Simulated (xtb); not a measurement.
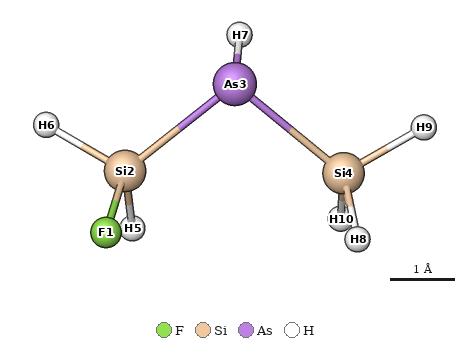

**Figure 1.** The structure (ball-and-stick view, seen at a tilt; atoms are numbered from 1 in the order of the input). Bond lengths as drawn: As–H 1.50 Å, As–Si 2.30 to 2.32 Å, F–Si 1.59 Å and H–Si 1.45 to 1.46 Å.

## Run report: Si$_{2}$AsH$_{6}$F, frequency calculation (part 1 of 2)

System: Si$_{2}$AsH$_{6}$F, SMILES F[SiH2][AsH][SiH3].
Method: GFN1-xTB (xtb 6.7.1 later snapshot).

The geometry was optimised with GFN1-xTB.

### What the program printed
```
* xtb version 6.7.1
   ID    Z sym.   atoms
    1    9 F      1
    2   14 Si     2, 4
    3   33 As     3
    4    1 H      5-10

           -------------------------------------------------
          |                Calculation Setup                |
           -------------------------------------------------

          program call               : xtb start.xyz --gfn1 -I xcontrol --hess
          coordinate file            : start.xyz
          omp threads                :                     1

########################################################################
[WARNING] Please study the warnings concerning your input carefully
-1- prog_main_parseArguments: The use of '--gfn1' is discouraged, please use '--gfn 1' next time
########################################################################

           -------------------------------------------------
          |                 G F N 1 - x T B                 |
           -------------------------------------------------

      * Hamiltonian:
        H0-scaling (s, p, d)           1.850000    2.250000    2.000000
        zeta-weighting                 0.000000
      * Dispersion:
        s8                             2.400000
        a1                             0.630000
        a2                             5.000000
        s9                             0.000000
      * Repulsion:
        kExp                           1.500000
        rExp                           1.000000
      * Coulomb:
        alpha                          2.000000
        third order                    atomic
        anisotropic                    false
      * Halogen bond correction:
        rad-scale                      1.300000
        damping                        0.440000

          ...................................................
          :                      SETUP                      :
          :.................................................:
          :  # basis functions                  46          :
          :  # atomic orbitals                  43          :
          :  # shells                           23          :
          :  # electrons                        26          :
          :  # halogen bonds                     0          :
          :  max. iterations                   250          :
          :  Hamiltonian                  GFN1-xTB          :
          :  restarted?                      false          :
          :  GBSA solvation                  false          :
          :  PC potential                    false          :
          :  electronic temp.          300.0000000     K    :
          :  accuracy                    1.0000000          :
          :  -> integral cutoff          0.2500000E+02      :
          :  -> integral neglect         0.1000000E-07      :
          :  -> SCF convergence          0.1000000E-05 Eh   :
          :  -> wf. convergence          0.2000000E-04 e    :
          :  Broyden damping             0.4000000          :
          :  net charge                          0          :
          :  unpaired electrons                  0          :
          ...................................................

 iter      E             dE          RMSdq      gap      omega  full diag
   1    -14.5499812 -0.145500E+02  0.521E+00    4.61       0.0  T
   2    -14.4522526  0.977286E-01  0.409E+00    5.15       1.0  T
   3    -14.3209647  0.131288E+00  0.337E+00    4.00       1.0  T
   4    -14.6315199 -0.310555E+00  0.328E-01    4.77       1.0  T
   5    -14.6319469 -0.426946E-03  0.892E-02    4.82       1.0  T
   6    -14.6320163 -0.694058E-04  0.265E-02    4.81       1.2  T
   7    -14.6320181 -0.185132E-05  0.141E-02    4.81       2.2  T
   8    -14.6320178  0.325471E-06  0.769E-03    4.81       4.1  T
   9    -14.6320189 -0.110437E-05  0.120E-03    4.81      26.3  T
  10    -14.6320189 -0.206439E-07  0.255E-04    4.81     124.0  T
  11    -14.6320189 -0.106770E-08  0.344E-05    4.81     919.8  T
  12    -14.6320189 -0.185523E-10  0.101E-05    4.81    3126.4  T

   *** convergence criteria satisfied after 12 iterations ***

         #    Occupation            Energy/Eh            Energy/eV
      -------------------------------------------------------------
         1        2.0000           -0.8437342             -22.9592
       ...           ...                  ...                  ...
         7        2.0000           -0.5318044             -14.4711
         8        2.0000           -0.4833246             -13.1519
         9        2.0000           -0.4686552             -12.7528
        10        2.0000           -0.4648144             -12.6482
        11        2.0000           -0.4616321             -12.5616
        12        2.0000           -0.4200130             -11.4291
        13        2.0000           -0.4048246             -11.0158 (HOMO)
        14                         -0.2280471              -6.2055 (LUMO)
        15                         -0.2170758              -5.9069
        16                         -0.2049353              -5.5766
        17                         -0.1875670              -5.1040
        18                         -0.1789650              -4.8699
       ...                                ...                  ...
        43                          1.8015833              49.0236
      -------------------------------------------------------------
                  HL-Gap            0.1767775 Eh            4.8104 eV
             Fermi-level           -0.3164359 Eh           -8.6107 eV

 SCC (total)                   0 d,  0 h,  0 min,  0.010 sec
 SCC setup                      ...        0 min,  0.000 sec (  0.707%)
 Dispersion                     ...        0 min,  0.000 sec (  0.332%)
 classical contributions        ...        0 min,  0.000 sec (  0.080%)
 integral evaluation            ...        0 min,  0.002 sec ( 21.862%)
 iterations                     ...        0 min,  0.004 sec ( 38.075%)
 molecular gradient             ...        0 min,  0.004 sec ( 37.812%)
 printout                       ...        0 min,  0.000 sec (  1.014%)

         :::::::::::::::::::::::::::::::::::::::::::::::::::::
         ::                     SUMMARY                     ::
         :::::::::::::::::::::::::::::::::::::::::::::::::::::
         :: total energy             -14.557297306184 Eh    ::
         :: gradient norm              0.000057454536 Eh/a0 ::
         :: HOMO-LUMO gap              4.810361570582 eV    ::
         ::.................................................::
         :: SCC energy               -14.632018930873 Eh    ::
         :: -> electrostatic           0.016850204826 Eh    ::
         :: repulsion energy           0.078576928983 Eh    ::
         :: dispersion energy         -0.003855304294 Eh    ::
         :: halogen bond corr.         0.000000000000 Eh    ::
         :: add. restraining           0.000000000000 Eh    ::
         :: total charge              -0.000000000000 e     ::
         :::::::::::::::::::::::::::::::::::::::::::::::::::::

           -------------------------------------------------
          |                Numerical Hessian                |
           -------------------------------------------------
step length          :   0.00500
SCC accuracy         :   0.05000
Hessian scale factor :   1.00000
frozen atoms in %    :   0.00000    0
RMS gradient         :   0.00006
estimated CPU  time      0.01 min

writing file <hessian>, containing the non-mass-weighted Hessian matrix in atomic units (Eₕ/Bohr²).

 projected vibrational frequencies (cm⁻¹)
eigval :       -0.00    -0.00     0.00     0.00     0.00     0.00
eigval :       39.07    67.51    95.64   156.61   384.57   389.17
eigval :      410.01   463.43   507.34   570.74   627.51   649.78
eigval :      755.68   807.91   841.50   876.22   888.47   895.60
eigval :     2007.61  2146.72  2156.80  2164.70  2171.58  2181.20
           -------------------------------------------------
          |                Property Printout                |
           -------------------------------------------------

    * Orbital Energies and Occupations

         #    Occupation            Energy/Eh            Energy/eV
      -------------------------------------------------------------
         1        2.0000           -0.8437343             -22.9592
         2        2.0000           -0.7204711             -19.6050
         3        2.0000           -0.6203069             -16.8794
         4        2.0000           -0.6034911             -16.4218
         5        2.0000           -0.5544087             -15.0862
         6        2.0000           -0.5538158             -15.0701
         7        2.0000           -0.5318045             -14.4711
         8        2.0000           -0.4833247             -13.1519
         9        2.0000           -0.4686552             -12.7528
        10        2.0000           -0.4648145             -12.6482
        11        2.0000           -0.4616322             -12.5617
        12        2.0000           -0.4200132             -11.4291
        13        2.0000           -0.4048248             -11.0158 (HOMO)
        14                         -0.2280472              -6.2055 (LUMO)
        15                         -0.2170759              -5.9069
        16                         -0.2049354              -5.5766
        17                         -0.1875671              -5.1040
        18                         -0.1789651              -4.8699
        19                         -0.1535918              -4.1794
        20                         -0.1218844              -3.3166
        21                         -0.1063641              -2.8943
        22                         -0.0954855              -2.5983
        23                         -0.0775798              -2.1111
        24                         -0.0615583              -1.6751
       ...                                ...                  ...
        43                          1.8015833              49.0236
      -------------------------------------------------------------
                  HL-Gap            0.1767776 Eh            4.8104 eV
             Fermi-level           -0.3164360 Eh           -8.6107 eV

  Mulliken/CM5 charges         n(s)   n(p)   n(d)
     1     -0.23172 -0.21244   1.762  5.470  0.000
     2      0.35310  0.12789   1.223  1.645  0.779
     3      0.04911  0.03809   1.766  3.169  0.016
     4      0.18486 -0.10113   1.314  1.972  0.529
     5     -0.06124  0.02736   1.061  0.000  0.000
     6     -0.06859  0.01997   1.069  0.000  0.000
     7      0.00389  0.07190   0.996  0.000  0.000
     8     -0.07397  0.01241   1.074  0.000  0.000
     9     -0.08039  0.00535   1.080  0.000  0.000
    10     -0.07504  0.01060   1.075  0.000  0.000

Wiberg/Mayer (AO) data.
largest (>0.10) Wiberg bond orders for each atom

 ---------------------------------------------------------------------------
     #   Z sym  total        # sym  WBO       # sym  WBO       # sym  WBO
```

Time and hardware: the xtb run behind this (10 atoms in its input) needed 0.56 s of wall time on one thread of Arm Neoverse V1. Command: `xtb start.xyz --gfn1 -I xcontrol --hess | tee run.log`. The host was shared, so the time is rough.
